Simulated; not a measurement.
Single-point calculation, with input and output: GdNi

The run: single-point calculation of GdNi (4 atoms in the cell). Method and program: DFT PBE+U, scalar-relativistic, plane waves, PAW, Ueff = 6 eV on Gd f, spin-polarised.

Figures and captions count atoms from 1; the log counts them from 0 in places.

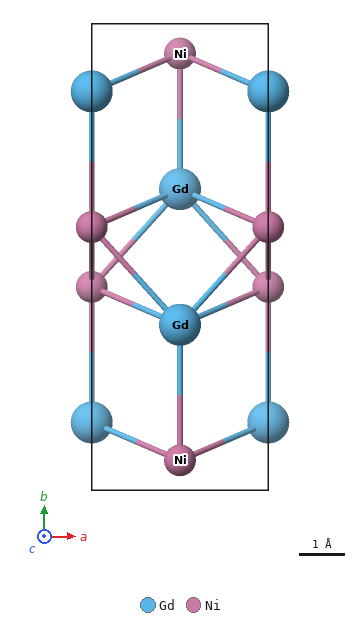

Fig. 1: The structure as given in the input (ball-and-stick view of the cell 2 times as large as that of the calculation, set on its symmetry axes, along the c axis). Near neighbours in the crystal (not all of them lie inside the picture): Gd has 7 Ni at 2.93 to 3.06 Å; Ni has 7 Gd at 2.93 to 3.06 Å and 2 Ni at 2.38 Å.

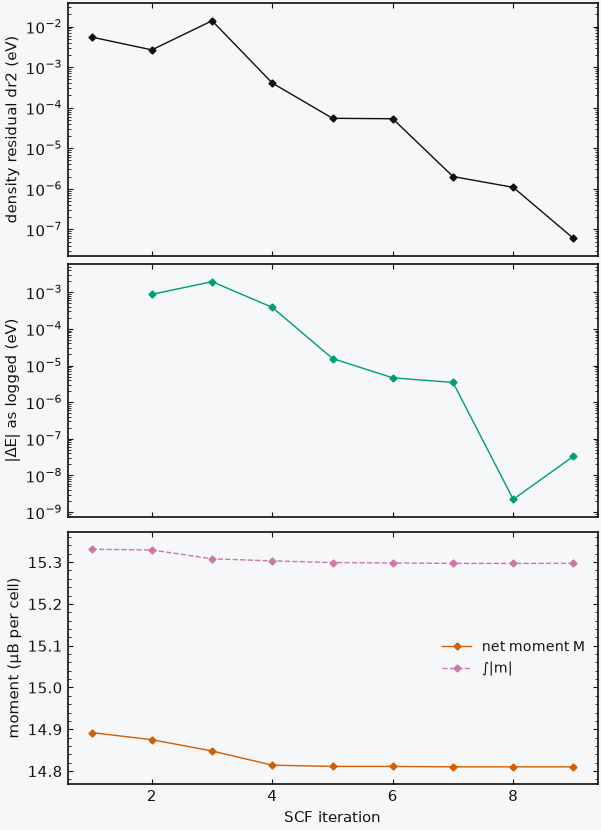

Fig. 2: Convergence of the self-consistent field: density residual dr2, size of the energy change and magnetic moment against the SCF iteration. The residual comes down, with one marked jump up, by a factor of about 5, at step 3. The net moment stays at 14.8 μB per cell.

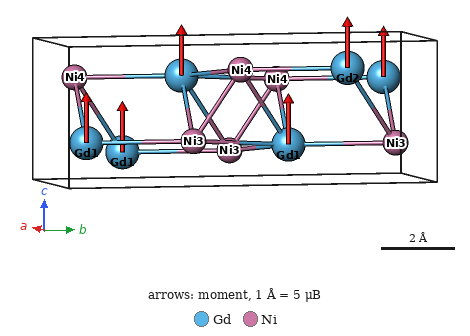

Fig. 3: Magnetic moments of the sites as red arrows (ball-and-stick view of the cell 2 times as large as that of the calculation, set on its symmetry axes, seen at an oblique angle; atoms are numbered from 1 in the order of the input); small moments hardly show. The run is collinear, so the axis drawn is arbitrary. Site moments: Gd1, Gd2 (7.15 μB); Ni3, Ni4 (−0.12 μB). They are counted near the atoms and needn't add up to the moment of the cell.

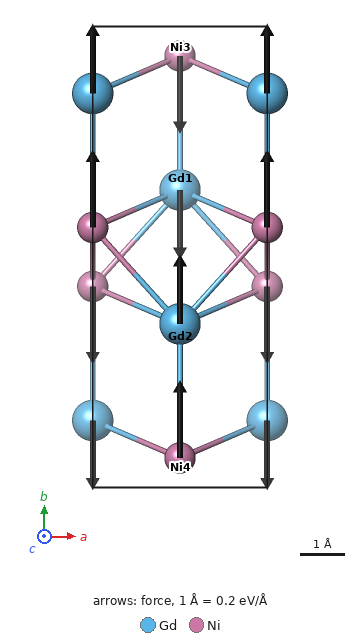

Fig. 4: Forces on the atoms as black arrows (ball-and-stick view of the cell 2 times as large as that of the calculation, set on its symmetry axes, along the c axis; atoms are numbered from 1 in the order of the input). The largest act on Ni3, Ni4 (0.36 eV/Å); Gd1, Gd2 (0.32 eV/Å). The geometry is not a stationary point of this energy.

The input and output of the run follow.

### Input
```yaml
crystal:
  lattice:
    - [1.9930760717, -5.2667747917, 0.0]
    - [1.9930760717, 5.2667747917, 0.0]
    - [0.0, 0.0, 3.9277960111]
  atoms:
    - { symbol: Gd, position: [0.85475, 0.14525, 0.25], spin: 7.0 }
    - { symbol: Gd, position: [0.14525, 0.85475, 0.75], spin: 7.0 }
    - { symbol: Ni, position: [0.564, 0.436, 0.25], spin: 0.8 }
    - { symbol: Ni, position: [0.436, 0.564, 0.75], spin: 0.8 }
basis:
  ecutwfc: 420
  ecutrho_ratio: 4
kpoints:
  mp_grid: { grid: [8, 8, 8] }
hamiltonian:
  xc: pbe
  hubbard: { sites: [{ species: Gd, l: f, u_eff: 6.0 }] }
scf:
  occupations: { method: gaussian, width: 0.05 }
  lower_state_search: "off"
output:
  forces: true
  stress: true
  eigenvalues: true
  populations: true
  hubbard: { sites: [{ species: Gd, l: f }] }
magnetization:
  spin_polarized: true
checkpoint:
  read: start.run
  write: ck
  compress: false
  write_wavefunctions: false
  write_every: 100000
```

Run as:
```bash
dft run input.yaml --threads 4 --pin off --max-ram 6144MiB --backend cpu --events-out ev --progress --plain --runs-dir out
```

### What the program printed
```
Gd: projections on atomic orbitals take those of the free atom [Kr 4d10] 4f7 5s2 5p6 5d1 6s2, of charge +0.00 (hamiltonian.pseudopotentials.projection_atoms); the dataset's partial waves leave at most 2.5e-4 of an orbital's norm unspanned inside its sphere
Ni: projections on atomic orbitals take those of the free atom [Ne] 3s2 3p6 3d8 4s2, of charge +0.00 (hamiltonian.pseudopotentials.projection_atoms); the dataset's partial waves leave at most 1.6e-6 of an orbital's norm unspanned inside its sphere
Engine: dft, x86_64-unknown-linux-gnu
Pseudopotentials: kind: paw
Pseudopotential: Gd, paw, valence charge 18, recommended cutoff 420 eV (normal), Gd.paw
Pseudopotential: Ni, paw, valence charge 18, recommended cutoff 420 eV (normal), Ni.paw
Functional definition: PBE
  parameter kappa = 0.804
  parameter beta = 0.06672455060314922
  exchange = pbe_x(kappa = kappa, mu = beta*pi^2/3)
  correlation = pbe_c(beta = beta)
Crystal: 4 atoms, lattice volume = 82.461 Å³
Basis set: ecut = 420 eV, 1623 PW (Γ), exchange–correlation on 80×80×54 points (8 copies of the dense FFT grid, shifted against one another)
Bands: 53, of which v1, the nominal top of the filled ones, is band 36 counted from 1 (35 counted from 0)
Symmetry: 8 space group operations
Space group: Cmcm (ITA 63), of the structure as read, at distance tolerance 4.4e-5 Å
Magnetic group: BNS 63.457 (UNI 555), of the structure as read, at distance tolerance 4.4e-5 Å
k-points: 105 of 512
Non-local potential: Gd, projectors of the file, l = 0: 3, l = 1: 2, l = 2: 2, l = 3: 3
Non-local potential: Ni, projectors of the file, l = 0: 3, l = 1: 2, l = 2: 3, l = 3: 1
PAW form: soft (Blöchl's): semilocal exchange-correlation on the pseudo side does not see the compensation charge
PAW one-centre angular grid: Gd, 590 points (default); XC on 64 Gauss nodes
PAW one-centre angular grid: Ni, 590 points (default); XC on 64 Gauss nodes
Initial density: read from a saved state, or passed on in memory by an earlier SCF of this step, an earlier step, the calling program or the single point that the run made first
Stability of the state it starts from, as read at its close in the collinear treatment: not read negative (Ritz values of 1 − χ₀K, real part plus size of imaginary part, from 0.84 to 1.2, by its mixing steps under the symmetry group of the SCF that read it); its run was given moments
Starting moments: Σ|m| = 15.6 μB on 4 of 4 sites; this step starts from the density that it was given
Initial wavefunctions: pseudopotential atomic-orbital guess
Functional: x = pbe(κ = 0.804, μ = 0.2195149727645171), c = pbe(β = 0.06672455060314922)
iter 1 solved again at ethr=7.79e-6 eV; its pass at ethr=3.10e-3 eV (dr2=5.61e-3 eV) is discarded
SCF iter   1: F=—  HF=-30345.104302 eV  |F-HF|=—  |Δ(HF+E_count)|=         —  Δρ=3.25e-3 (↑2.82e-3 ↓3.25e-3)  dr2=5.50e-3  dr2_m=5.95e-3  M=14.892 μB ∫|m|=15.331 μB  β_m=0.30  ethr=7.79e-6  ⟨swp⟩=2.1  Hψ=57991  notcnv=0
preconditioner: auto → Kerker (q_TF=auto, 2.667 Å⁻¹)  [metal: Δε(μ)=0.001 eV  Ē_g=11.332 eV  σ=0.050 eV  W_gap=0.01  n_scr=26 (ndim 8)  ℏωp=29.5 eV  f_vac=0.000  D(μ)=2.97/eV (n_scr^D=26)]
spin=Collinear: Kerker preconditioning applied to the charge; magnetization (m = ρ↑ − ρ↓) channel mixes plain (no charge-response kernel on spin).
SCF iter   2: F=—  HF=-30345.105178 eV  |F-HF|=—  |Δ(HF+E_count)|=   8.76e-4  Δρ=3.17e-3 (↑3.17e-3 ↓1.69e-3)  dr2=2.66e-3  dr2_m=3.96e-3  M=14.875 μB ∫|m|=15.329 μB  β_m=0.65  ethr=7.64e-6  ⟨swp⟩=1.0  Hψ=11130  notcnv=0
SCF iter   3: F=—  HF=-30345.107122 eV  |F-HF|=—  |Δ(HF+E_count)|=   1.94e-3  Δρ=2.98e-3 (↑1.44e-3 ↓2.98e-3)  dr2=1.39e-2  dr2_m=7.84e-4  M=14.848 μB ∫|m|=15.308 μB  β_m=0.67  ethr=3.69e-6  ⟨swp⟩=2.0  Hψ=19871  notcnv=0
SCF iter   4: F=—  HF=-30345.106737 eV  |F-HF|=—  |Δ(HF+E_count)|=   3.85e-4  Δρ=5.18e-4 (↑5.18e-4 ↓3.19e-4)  dr2=4.04e-4  dr2_m=1.25e-5  M=14.814 μB ∫|m|=15.303 μB  β_m=0.76  ethr=3.69e-6  ⟨swp⟩=2.0  Hψ=14299  notcnv=0
SCF iter   5: F=—  HF=-30345.106721 eV  |F-HF|=—  |Δ(HF+E_count)|=   1.55e-5  Δρ=1.68e-4 (↑1.68e-4 ↓9.39e-5)  dr2=5.48e-5  dr2_m=1.66e-6  M=14.811 μB ∫|m|=15.299 μB  β_m=0.77  ethr=5.60e-7  ⟨swp⟩=2.1  Hψ=13195  notcnv=0
SCF iter   6: F=—  HF=-30345.106726 eV  |F-HF|=—  |Δ(HF+E_count)|=   4.61e-6  Δρ=1.61e-4 (↑1.61e-4 ↓1.01e-4)  dr2=5.34e-5  dr2_m=7.55e-7  M=14.811 μB ∫|m|=15.298 μB  β_m=0.72  ethr=7.62e-8  ⟨swp⟩=1.8  Hψ=12960  notcnv=0
SCF iter   7: F=—  HF=-30345.106722 eV  |F-HF|=—  |Δ(HF+E_count)|=   3.46e-6  Δρ=3.06e-5 (↑3.06e-5 ↓1.60e-5)  dr2=2.01e-6  dr2_m=6.74e-8  M=14.810 μB ∫|m|=15.297 μB  β_m=0.77  ethr=7.42e-8  ⟨swp⟩=1.0  Hψ=11131  notcnv=0
SCF iter   8: F=—  HF=-30345.106722 eV  |F-HF|=—  |Δ(HF+E_count)|=   2.23e-9  Δρ=2.09e-5 (↑2.04e-5 ↓2.09e-5)  dr2=1.09e-6  dr2_m=4.24e-9  M=14.810 μB ∫|m|=15.297 μB  β_m=0.88  ethr=2.78e-9  ⟨swp⟩=2.0  Hψ=17413  notcnv=0
SCF iter   9: F=-30345.106722 eV  HF=-30345.106722 eV  |F-HF|=5.50e-8  |Δ(HF+E_count)|=   3.34e-8  Δρ=5.76e-6 (↑4.76e-6 ↓5.76e-6)  dr2=6.01e-8  dr2_m=9.00e-10  M=14.810 μB ∫|m|=15.297 μB  ethr=1.39e-10  ⟨swp⟩=3.3  Hψ=38713  notcnv=0
SCF 1 converged in 9 iterations: F = -30345.106722 eV  dr2 = 6.01e-8
  greatest PAW one-centre occupation: 1.001 electrons in one spin orbital (limit 2), on the Ni atom at site 3 (counted from 0), in its partial waves of l = 1
SCF converged after 9 iterations
Magnetization: 14.8104 μB (43.4052 up, 28.5948 down)
Absolute magnetization: 15.2974 μB (∫|ρ↑−ρ↓|, with the PAW one-centre terms)
Spin contamination: 0.0906 ħ² per cell (⟨S²⟩ above its minimum at these occupations)
Per-site moments (μB) at R_I (Å): [(7.154522479392568, 1.2069927893238166), (7.154522479392567, 1.2069927893238166), (-0.11603523476075188, 0.9826502429965267), (-0.11603523476075131, 0.9826502429965267)]
Free energy (F): -30345.106722 eV
Harris-Foulkes:  -30345.106722 eV  (|F-HF|=5.50e-8)
Internal energy: -30345.102836 eV  (E = F + TS)
E sigma→0 (E₀):  -30345.104779 eV
Entropy (-TS):   -0.003886 eV (-0.971 meV/atom)
Fermi energy:    14.779136 eV
--- Per-component energies (eV) ---
  E_band       = -705.928568
  E_kinetic    = 1380.008751
  E_local      = -12641.895493  (includes V_loc(G=0)·N_el)
  E_nonlocal   = 1844.223503
  E_hartree    = 5371.792236
  E_xc         = -638.647100
  E_vxc        = -727.639432  (∫ρ·V_xc dr)
  E_hubbard    = 0.138052  (on-site DFT+U / exact-exchange correction)
  E_vhub       = -41.819031  (the Hubbard potential's part of the band-sum identity)
  E_paw        = -16158.865084  (= ΣΔE_a)
  E_vpaw       = -1262.419041  (= ΣTr[D̂ρ^β])
  E_aug_tail   = 0.001023  (compensation charges beyond the density's cutoff)
  E_ewald      = -9501.858724
  E_smearing   = -0.003886  (= −TS)
  E_closure    = -0.000000  (closes the sum)
  Σ components = -30345.106722   (vs F -30345.106722, Δ=0.00e0)
--- Forces (eV/Å), atoms counted from 1 ---
  atom   1  Gd     0.00000000    -0.31870446     0.00000000
  atom   2  Gd     0.00000000     0.31870446     0.00000000
  atom   3  Ni     0.00000000    -0.35551741     0.00000000
  atom   4  Ni     0.00000000     0.35551741     0.00000000
  max |Σ_I F_I| component: 5.55e-17 eV/Å
--- Stress (GPa, compression-positive) ---
        0.231182       0.000000       0.000000
        0.000000       1.218653       0.000000
        0.000000       0.000000       3.065903
  P = ⅓ Tr σ = 1.5052 GPa (15.052 kbar)
--- Band table (eV; the first three rows and the last of 210) ---
  k-point 0 ↑: bands = ["-88.1634", "-88.1431", "-48.6399", "-48.5768", "-48.5521", "-48.5339", "-48.5294", "-48.5196", "-30.5109", "-30.4440", "-8.1509", "-7.9299", "-7.8631", "-7.7009", "-7.6672", "-7.6539", "6.7379", "6.7722", "6.7835", "6.7861", "6.7864", "6.7883", "6.7925", "6.8188", "6.8216", "6.8271", "6.8296", "6.8375", "6.8403", "6.8543", "8.2308", "11.5475", "11.7014", "12.0053", "12.2894", "12.3807", "12.8882", "13.3704", "13.4039", "13.4094", "13.4633", "13.7763", "15.2907", "15.4047", "15.7932", "16.0539", "16.4228", "16.5745", "17.9246", "18.5612", "18.7988", "19.3933", "19.6621"]
  k-point 1 ↑: bands = ["-88.1626", "-88.1439", "-48.6384", "-48.5809", "-48.5514", "-48.5346", "-48.5281", "-48.5184", "-30.5073", "-30.4456", "-8.1314", "-7.9487", "-7.8552", "-7.7053", "-7.7035", "-7.6680", "6.7453", "6.7703", "6.7725", "6.7788", "6.7888", "6.7894", "6.8048", "6.8131", "6.8230", "6.8291", "6.8297", "6.8424", "6.8463", "6.8479", "8.4416", "11.5948", "11.6630", "12.0940", "12.3887", "12.5145", "12.7965", "13.1308", "13.3754", "13.4366", "13.6039", "13.8503", "15.0871", "15.4482", "15.6013", "15.8197", "16.3659", "16.5641", "18.3498", "18.4276", "18.6001", "19.2156", "19.8271"]
  k-point 2 ↑: bands = ["-88.1604", "-88.1461", "-48.6340", "-48.5910", "-48.5494", "-48.5365", "-48.5248", "-48.5162", "-30.4977", "-30.4505", "-8.0785", "-7.9893", "-7.8334", "-7.7916", "-7.7185", "-7.7106", "6.7574", "6.7626", "6.7699", "6.7703", "6.7823", "6.7992", "6.8022", "6.8189", "6.8210", "6.8310", "6.8346", "6.8355", "6.8530", "6.8573", "9.0408", "11.5233", "11.8090", "12.3009", "12.4261", "12.6514", "12.6691", "12.8741", "13.2905", "13.7228", "13.7915", "13.8649", "14.6752", "14.9834", "15.5354", "15.5696", "16.1354", "16.4324", "18.0928", "18.7794", "19.0821", "19.2154", "20.2404"]
  k-point 104 ↓: bands = ["-88.3042", "-88.3042", "-48.7735", "-48.7735", "-48.6752", "-48.6752", "-48.6699", "-48.6699", "-27.3012", "-27.3012", "-5.9251", "-5.9251", "-5.4132", "-5.4132", "-5.2991", "-5.2991", "11.6896", "11.6896", "12.1714", "12.1714", "12.4057", "12.4057", "12.6588", "12.6588", "13.3284", "13.3284", "13.3821", "13.3821", "14.9015", "14.9015", "16.6967", "16.6967", "17.1976", "17.1976", "17.8279", "17.8279", "17.8619", "17.8619", "18.0343", "18.0343", "18.1794", "18.1794", "18.1898", "18.1898", "18.3042", "18.3042", "18.3167", "18.3167", "19.1426", "19.1426", "19.7918", "19.7918", "20.7887"]
Occupation matrices written to [file]
--- Löwdin populations: 4 sites ---
  site symbol       q [e]    m [muB]
     0     Gd     18.0505     7.5012
     1     Gd     18.0505     7.5012
     2     Ni     17.7686    -0.1257
     3     Ni     17.7686    -0.1257
  spilling = 0.005023 (of n_electrons = 72.000000)
--- Occupation matrices: 2 shells (run DFT+U table (all-electron-ortho-atomic); ε = 6.19e-5) ---
  Gd0 f_4F: site group C2v (mm2)
  Gd0 f_4F up     Tr n = 6.9964  λ = 0.999 0.999 0.999 1.000 1.000 1.000 1.000  [2× xyz 0.50 A2(0.50) | 5× z3 0.20 A1(0.40)]
  Gd0 f_4F dn     Tr n = 0.0195  λ = 0.002 0.002 0.003 0.003 0.003 0.004 0.004  [yz2 0.68 A1(1.00) | z3 0.91 B1(1.00) | x(x2-3y2) 0.61 B2(1.00) | 2× xyz 0.50 A1(0.50) | z(x2-y2) 0.91 B1(1.00) | xz2 0.61 B2(1.00)]
  Gd1 f_4F: site group C2v (mm2)
  Gd1 f_4F up     Tr n = 6.9964  λ = 0.999 0.999 0.999 1.000 1.000 1.000 1.000  [2× xyz 0.50 A2(0.50) | 5× z3 0.20 A1(0.40)]
  Gd1 f_4F dn     Tr n = 0.0195  λ = 0.002 0.002 0.003 0.003 0.003 0.004 0.004  [yz2 0.68 A1(1.00) | z3 0.91 B1(1.00) | x(x2-3y2) 0.61 B2(1.00) | 2× xyz 0.50 A1(0.50) | z(x2-y2) 0.91 B1(1.00) | xz2 0.61 B2(1.00)]
  Tr n, λ and their labels are of the run-group-symmetrised matrices; stabiliser: 8 of 16 elements of G0×{1,Θ} (closed), max defect 9.1e-16 at τ = 1.3e-5
```

### File populations.tsv
```
# site	symbol	l	j	q_up	q_dn
# orbitals = lowdin
# n_electrons = 72.000000
# spilling = 0.005023
# projection_atom_Gd: [Kr 4d10] 4f7 5s2 5p6 5d1 6s2
# projection_atom_Ni: [Ne] 3s2 3p6 3d8 4s2
0	Gd	0_5S	-	0.983089	0.985050
0	Gd	0_6S	-	0.419222	0.367574
0	Gd	1_5P	-	2.989519	2.977765
0	Gd	2_5D	-	1.386590	0.922245
0	Gd	3_4F	-	6.997450	0.022034
1	Gd	0_5S	-	0.983089	0.985050
1	Gd	0_6S	-	0.419222	0.367574
1	Gd	1_5P	-	2.989519	2.977765
1	Gd	2_5D	-	1.386590	0.922245
1	Gd	3_4F	-	6.997450	0.022034
2	Ni	0_3S	-	0.994959	0.994663
2	Ni	0_4S	-	0.433549	0.435643
2	Ni	1_3P	-	2.996864	2.995880
2	Ni	2_3D	-	4.396117	4.520964
3	Ni	0_3S	-	0.994959	0.994663
3	Ni	0_4S	-	0.433549	0.435643
3	Ni	1_3P	-	2.996864	2.995880
3	Ni	2_3D	-	4.396117	4.520964
```

### Results in brief

| quantity | value |
| --- | --- |
| outcome | converged |
| space group (tolerance 0.01 Å) | Cmcm (63) |
| electrons treated | 72 |
| free energy | −30345.1067 eV |
| Fermi energy | 14.779 eV |
| gap on the k-point mesh | none (metallic) |
| net moment of the cell | 14.81 μB |
| integrated absolute moment | 15.30 μB |
| pressure | 1.51 GPa |
| largest force (length of the vector) | 0.356 eV/Å |
| hardware | 4 threads of AMD EPYC (Zen 3), 16 GiB of memory available, shared host |
| wall time | 15 s (CPU time 52 s) |
| peak memory | 1.2 GiB |

### Notes

DFT+U on an f shell has many self-consistent states, and spin–orbit coupling is left out here.
